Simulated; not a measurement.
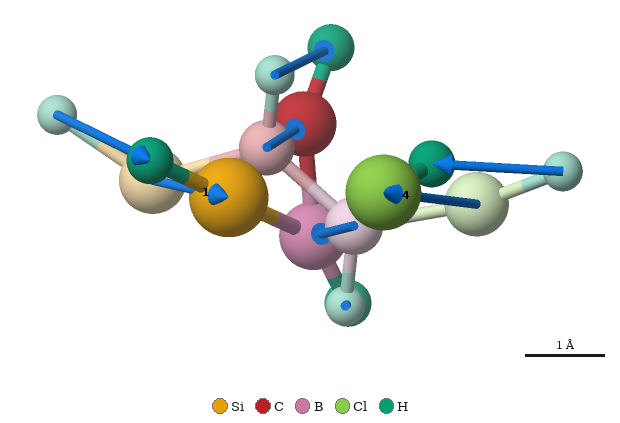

A relaxation of CH$_{4}$BClSi. The starting structure is drawn faded, the final one solid; blue arrows show the displacements, at their true length. The two geometries are superimposed by the best rigid fit.

A ball-and-stick model, seen at a tilt.



Computed with RKS PBE-D4/def2-SVP.

Input
```yaml
crystal:
  periodic: [false, false, false]
  atoms:
    - {symbol: Si, position_ang: [0.100144, 1.414211, -0.226214]}
    - {symbol: C, position_ang: [0.323815, -0.257447, -0.526239]}
    - {symbol: B, position_ang: [-0.266113, -1.193647, 0.494136]}
    - {symbol: Cl, position_ang: [-0.126510, -2.945606, 0.332559]}
    - {symbol: H, position_ang: [0.594624, 2.505519, -1.097535]}
    - {symbol: H, position_ang: [0.061313, -4.219970, 0.001470]}
    - {symbol: H, position_ang: [0.859034, -0.611172, -1.401897]}
    - {symbol: H, position_ang: [-0.855751, -0.805492, 1.460416]}
basis:
  gaussian: {orbitals: def2-SVP}
hamiltonian: {xc: pbe, dispersion: d4}
relax: {f_tol: 0.03, max_steps: 250}
```

Command:
```bash
dft run in.yaml --threads 2 --pin off --events-out ev --progress --plain --max-ram 4352MiB
```

Describe the change and its energy.

Answer. The energy falls by 3.028 eV in 60 accepted moves (70 points after the start). Largest force component: 5.1 eV/Å at the start, 0.015 eV/Å at the end. The line search rejected the trial steps at points 8, 12, 22, 29, 35, 48, 56, 61 and more of the run, counted from 0. The forces were under the threshold at step 33 (counted from 0), but the run went on from there. The atom that moves furthest after the best rigid fit is H5 (2.46 Å). Largest moves by element: H 2.46 Å, Cl 2.22 Å, Si 1.44 Å, B 1.27 Å, C 1.07 Å. Among the contacts that change: B3–Cl4 1.765 → 3.922 Å, Si1–Cl4 4.401 → 3.008 Å, Si1–B3 2.730 → 1.926 Å, Si1–C2 1.713 → 1.772 Å. New bonds form, among them: Si1–B3 (2.73 → 1.93 Å). Bonds break, among them: B3–Cl4 (1.76 → 3.92 Å). Among the angles between lasting bonds that change: Si1–C2–B3 115.9° → 71.9°, Si1–C2–H7 121.6° → 149.7°, C2–B3–H8 122.6° → 150.0°. The run took 2 min on 2 threads of Intel Xeon Platinum 8375C @ 2.90GHz (shared host).
